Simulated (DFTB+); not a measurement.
# C4H4P− (SMILES C#C[P-]C=C) at DFTB2-D4

What is the vertical singlet–triplet gap of C4H4P− at DFTB2-D4? 

Program for the calculation: DFTB+ 25.1.

5 further runs of the same task are left out: 1 that didn't finish, 4 set aside as unsound or not needed.

### 1 Starting point

The species is C4H4P− (9 atoms), meant as a singlet with charge -1. SMILES: `C#C[P-]C=C`. The shape is that of a GFN2-xTB optimisation. This is one conformer, not always the lowest.

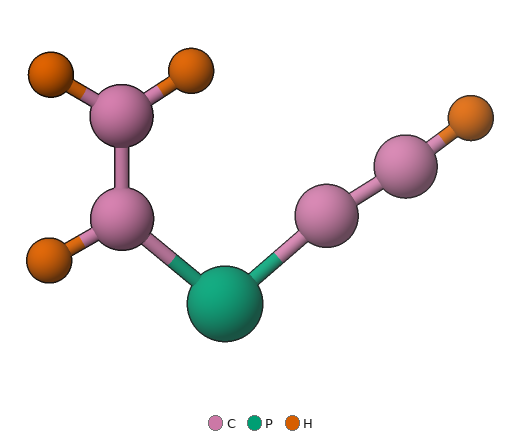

The structure, seen from a chosen angle (carbon pink, phosphorus teal, hydrogen orange).

### 2 Energy and forces at DFTB2-D4

dftb_in.hsd

```
# DFTB2 energy and gradient
Geometry = GenFormat {
  9 C
  C P H
     1  1      1.462740      1.593070      1.179170
     2  1      1.324760      0.724630      0.348340
     3  2      1.396830     -0.498250     -0.890900
     4  1     -0.297720     -1.003350     -0.917140
     5  1     -1.344700     -0.574740     -0.195690
     6  3      1.497190      2.341090      1.919610
     7  3     -0.463740     -1.789640     -1.655560
     8  3     -2.334550     -0.993130     -0.333710
     9  3     -1.240810      0.200310      0.545890
}
Hamiltonian = DFTB {
  SCC = Yes
  SlaterKosterFiles = Type2FileNames {
    Prefix = "slakos/"
    Separator = ""
    Suffix = ".spl"
    LowerCaseTypeName = Yes
  }
  MaxAngularMomentum = {
    C = "p"
    P = "d"
    H = "s"
  }
  Charge = -1
  SCCTolerance = 1e-08
  MaxSCCIterations = 300
  Filling = Fermi {
    Temperature [K] = 300
  }
  SpinPolarisation = Colinear {
    UnpairedElectrons = 0
  }
  SpinConstants = {
    ShellResolvedSpin = No
    C = -0.023
    P = -0.015
    H = -0.072
  }
  Dispersion = DftD4 {
    s6 = 1.0
    s8 = 1.2916225
    s9 = 0.0
    a1 = 0.5965326
    a2 = 4.8778602
  }
}
Analysis = {
  PrintForces = Yes
}
Options = {
  WriteResultsTag = Yes
}
ParserOptions = {
  ParserVersion = 14
}
```

Run with:

```console
$ dftb+ > dftb.out
```

The program printed:

```text
|  DFTB+ development version (commit: a23bfb2)

Reading input file 'dftb_in.hsd'
Parser version: 14

--------------------------------------------------------------------------------
Reading SK-files:
./slakos/cc.spl
./slakos/cp.spl
./slakos/ch.spl
./slakos/pp.spl
./slakos/ph.spl
./slakos/hh.spl
Done.

Processed input in HSD format written to 'dftb_pin.hsd'

Starting initialization...
--------------------------------------------------------------------------------
WARNING!
-> Dipole printed for a charged system : origin dependent quantity
OpenMP threads:              1
Chosen random seed:          1787811256
Current stacksize:           unlimited
Mode:                        Static calculation
Self consistent charges:     Yes
SCC-tolerance:                 0.100000E-07
Max. scc iterations:                    300
Shell resolved Hubbard:      No
Spin polarisation:           Yes
Nr. of up electrons:            13.000000
Nr. of down electrons:          13.000000
Periodic boundaries:         No
Electronic solver:           Relatively robust
Mixer:                       Broyden mixer
Mixing parameter:                  0.200000
Nr. of chrg. vec. in memory:            300
Max. SCC-cycles:                        300
Electronic temperature:              0.950045E-03 H      0.258520E-01 eV
Initial charges:             Set automatically (system chrg:  -0.100E+01)
Included shells:             C:  s, p
                             P:  s, p, d
                             H:  s
Using DFT-D4 dispersion corrections
Spin coupling constants:     C   1(s)-1(s):  -0.230000E-01
                             C   1(s)-2(p):  -0.230000E-01
                             C   2(p)-1(s):  -0.230000E-01
                             C   2(p)-2(p):  -0.230000E-01
                             P   1(s)-1(s):  -0.150000E-01
                             P   1(s)-2(p):  -0.150000E-01
                             P   1(s)-3(d):  -0.150000E-01
                             P   2(p)-1(s):  -0.150000E-01
                             P   2(p)-2(p):  -0.150000E-01
                             P   2(p)-3(d):  -0.150000E-01
                             P   3(d)-1(s):  -0.150000E-01
                             P   3(d)-2(p):  -0.150000E-01
                             P   3(d)-3(d):  -0.150000E-01
                             H   1(s)-1(s):  -0.720000E-01
Extra options:
                             Mulliken analysis
                             Force calculation
Force type                   original

--------------------------------------------------------------------------------

***  Geometry step: 0

 iSCC Total electronic   Diff electronic      SCC error
    1   -0.10469686E+02    0.00000000E+00    0.53917162E+00
    2   -0.10448450E+02   -0.10469686E+02    0.26327544E+00
    3   -0.10475341E+02    0.21236229E-01    0.10346138E+00
    4   -0.10479085E+02   -0.26891355E-01    0.20057570E-01
    5   -0.10479123E+02   -0.37440147E-02    0.14687039E-01
    6   -0.10479196E+02   -0.37969272E-04    0.33762463E-02
    7   -0.10479199E+02   -0.72519854E-04    0.90823088E-03
    8   -0.10479199E+02   -0.36220717E-05    0.58937218E-03
    9   -0.10479200E+02   -0.95618464E-07    0.17507630E-03
   10   -0.10479200E+02   -0.44687184E-07    0.53011499E-04
   11   -0.10479200E+02   -0.11588366E-08    0.26846292E-04
   12   -0.10479200E+02   -0.43758952E-09    0.10629176E-04
   13   -0.10479200E+02   -0.97182706E-10    0.18006386E-06
   14   -0.10479200E+02   -0.37259085E-10    0.37001862E-08

Total Energy:                      -10.1133241907 H         -275.1976 eV
Extrapolated to 0K:                -10.1133241907 H         -275.1976 eV
Total Mermin free energy:          -10.1133241907 H         -275.1976 eV
Force related energy:              -10.1133241907 H         -275.1976 eV

--------------------------------------------------------------------------------
--------------------------------------------------------------------------------
SCC                                    +       0.01 ( 83.5%)       0.02 ( 92.0%)
--------------------------------------------------------------------------------
Missing                                +       0.00 ( 16.5%)       0.00 (  8.0%)
Total                                  =       0.01 (100.0%)       0.03 (100.0%)
--------------------------------------------------------------------------------
```

detailed.out:

```text
Fermi distribution function

Calculation with static geometry

********************************************************************************
 iSCC Total electronic   Diff electronic      SCC error
   14   -0.10479200E+02   -0.37259085E-10    0.37001862E-08
********************************************************************************

 Total charge:    -1.00000000

 Atomic gross charges (e)
 Atom           Charge
    1      -0.38662401
    2       0.00070792
    3      -0.44589420
    4      -0.03992903
    5      -0.31933774
    6       0.10599192
    7       0.00306798
    8       0.01834699
    9       0.06367017

Nr. of electrons (up):     13.00000000
Atom populations (up)
 Atom       Population
    1       2.19331200
    2       1.99964604
    3       2.72294710
    4       2.01996452
    5       2.15966887
    6       0.44700404
    7       0.49846601
    8       0.49082651
    9       0.46816492

l-shell populations (up)
 Atom Sh.   l       Population
    1   1   0       0.62599068
    1   2   1       1.56732132
    2   1   0       0.63429740
    2   2   1       1.36534864
    3   1   0       0.84724134
    3   2   1       1.79699750
    3   3   2       0.07870825
    4   1   0       0.62234731
    4   2   1       1.39761720
    5   1   0       0.62146170
    5   2   1       1.53820717
    6   1   0       0.44700404
    7   1   0       0.49846601
    8   1   0       0.49082651
    9   1   0       0.46816492

Orbital populations (up)
 Atom Sh.   l   m       Population  Label
    1   1   0   0       0.62599068  s
    1   2   1  -1       0.51399852  p_y
    1   2   1   0       0.51739608  p_z
    1   2   1   1       0.53592672  p_x
    2   1   0   0       0.63429740  s
    2   2   1  -1       0.45700456  p_y
    2   2   1   0       0.45514556  p_z
    2   2   1   1       0.45319852  p_x
    3   1   0   0       0.84724134  s
    3   2   1  -1       0.60610242  p_y
    3   2   1   0       0.64620805  p_z
    3   2   1   1       0.54468703  p_x
    3   3   2  -2       0.02188638  d_xy
    3   3   2  -1       0.00940020  d_yz
    3   3   2   0       0.01483455  d_z2
    3   3   2   1       0.02216178  d_xz
    3   3   2   2       0.01042535  d_x2-y2
    4   1   0   0       0.62234731  s
    4   2   1  -1       0.46555875  p_y
    4   2   1   0       0.46168263  p_z
    4   2   1   1       0.47037583  p_x
    5   1   0   0       0.62146170  s
    5   2   1  -1       0.53576557  p_y
    5   2   1   0       0.53924457  p_z
    5   2   1   1       0.46319703  p_x
    6   1   0   0       0.44700404  s
    7   1   0   0       0.49846601  s
    8   1   0   0       0.49082651  s
    9   1   0   0       0.46816492  s

Nr. of electrons (down):     13.00000000
Atom populations (down)
 Atom       Population
    1       2.19331200
    2       1.99964604
    3       2.72294710
    4       2.01996452
    5       2.15966887
    6       0.44700404
    7       0.49846601
    8       0.49082651
    9       0.46816492

l-shell populations (down)
 Atom Sh.   l       Population
    1   1   0       0.62599068
    1   2   1       1.56732132
    2   1   0       0.63429740
    2   2   1       1.36534864
    3   1   0       0.84724134
    3   2   1       1.79699750
    3   3   2       0.07870825
    4   1   0       0.62234731
    4   2   1       1.39761720
    5   1   0       0.62146170
    5   2   1       1.53820717
    6   1   0       0.44700404
    7   1   0       0.49846601
    8   1   0       0.49082651
    9   1   0       0.46816492

Orbital populations (down)
 Atom Sh.   l   m       Population  Label
    1   1   0   0       0.62599068  s
    1   2   1  -1       0.51399852  p_y
    1   2   1   0       0.51739608  p_z
    1   2   1   1       0.53592672  p_x
    2   1   0   0       0.63429740  s
    2   2   1  -1       0.45700456  p_y
    2   2   1   0       0.45514556  p_z
    2   2   1   1       0.45319852  p_x
    3   1   0   0       0.84724134  s
    3   2   1  -1       0.60610242  p_y
    3   2   1   0       0.64620805  p_z
    3   2   1   1       0.54468703  p_x
    3   3   2  -2       0.02188638  d_xy
    3   3   2  -1       0.00940020  d_yz
    3   3   2   0       0.01483455  d_z2
    3   3   2   1       0.02216178  d_xz
    3   3   2   2       0.01042535  d_x2-y2
    4   1   0   0       0.62234731  s
    4   2   1  -1       0.46555875  p_y
    4   2   1   0       0.46168263  p_z
    4   2   1   1       0.47037583  p_x
    5   1   0   0       0.62146170  s
    5   2   1  -1       0.53576557  p_y
    5   2   1   0       0.53924457  p_z
    5   2   1   1       0.46319703  p_x
    6   1   0   0       0.44700404  s
    7   1   0   0       0.49846601  s
    8   1   0   0       0.49082651  s
    9   1   0   0       0.46816492  s

Spin  up
Fermi level:                         0.1136856650 H            3.0935 eV
Band energy:                        -2.1428655892 H          -58.3103 eV
TS:                                  0.0000000000 H            0.0000 eV
Band free energy (E-TS):            -2.1428655892 H          -58.3103 eV
Extrapolated E(0K):                 -2.1428655892 H          -58.3103 eV
Input / Output electrons (up):     13.0000000000     13.0000000000

Spin  down
Fermi level:                         0.1136856650 H            3.0935 eV
Band energy:                        -2.1428655892 H          -58.3103 eV
TS:                                  0.0000000000 H            0.0000 eV
Band free energy (E-TS):            -2.1428655892 H          -58.3103 eV
Extrapolated E(0K):                 -2.1428655892 H          -58.3103 eV
Input / Output electrons (down):     13.0000000000     13.0000000000

Energy H0:                         -10.6087527238 H         -288.6788 eV
Energy SCC:                          0.1295532123 H            3.5253 eV
Energy SPIN:                         0.0000000000 H            0.0000 eV
Total Electronic energy:           -10.4791995115 H         -285.1535 eV
Repulsive energy:                    0.3697315386 H           10.0609 eV
Dispersion energy:                  -0.0038562179 H           -0.1049 eV
Total energy:                      -10.1133241907 H         -275.1976 eV
Extrapolated to 0:                 -10.1133241907 H         -275.1976 eV
Total Mermin free energy:          -10.1133241907 H         -275.1976 eV
Force related energy:              -10.1133241907 H         -275.1976 eV

Non-constrained calculation

SCC converged

Total Forces
    1      0.004166312954      0.019106251764      0.017917552832
    2     -0.000915544557     -0.016583822339     -0.016257076156
    3      0.012381994312     -0.004376732556     -0.007923102763
    4      0.013235188867     -0.007861662125     -0.011691220000
    5     -0.011723501176      0.002358042491      0.005634594660
    6      0.000654531453      0.011454924676      0.011258975842
    7     -0.007575699006     -0.008188237544     -0.005919407651
    8     -0.010720894459     -0.003835364585     -0.000837594234
    9      0.000497611612      0.007926600217      0.007817277470

Maximal derivative component:        0.191063E-01 au

Warning: dipole moment is not defined absolutely!
Dipole moment:   -1.34302273    0.12762926    0.50593310 au
Dipole moment:   -3.41362355    0.32440125    1.28595376 Debye
```

Run time: 0.08 s. Hardware: 1 thread of Intel Xeon Platinum 8488C (Sapphire Rapids), shared host.

(Continued in part 2 of 2.)
